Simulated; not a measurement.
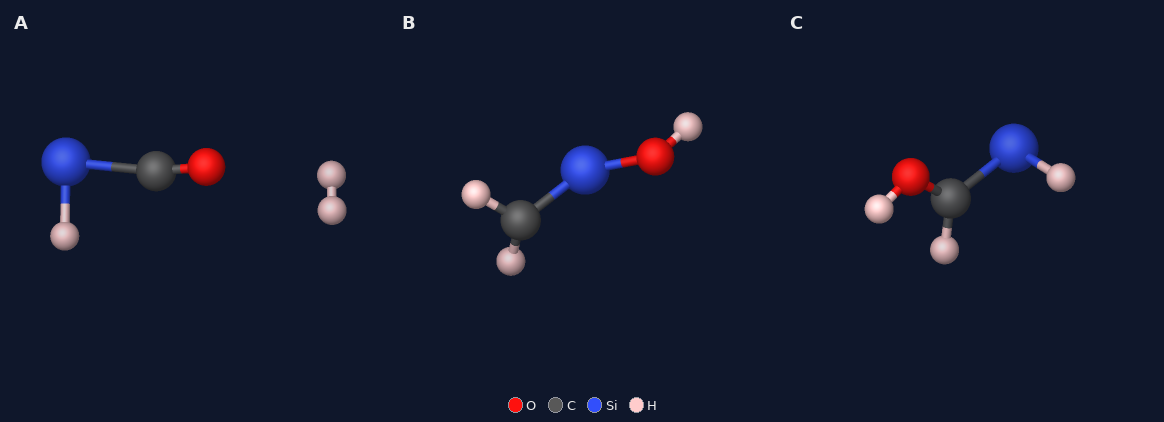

3 stationary structures of one formula. Charge +1, singlet. Geometries: PBE-D4/def2-SVP. Electronic energies: PBE-D4/def2-SVP, without zero-point energy. No frequency run is at hand to confirm each as a minimum.

Rank them by energy, lowest first.

B is lowest (Cs); C lies 14.1 kcal/mol above it (C1), A lies 32.1 kcal/mol above it.

Cost: 3 timed runs behind this (inputs of 6 atoms) needed 7.5 to 11 s of wall time each, on 2 threads of Arm Neoverse V2. The hosts were shared with other jobs. The program was a development build.
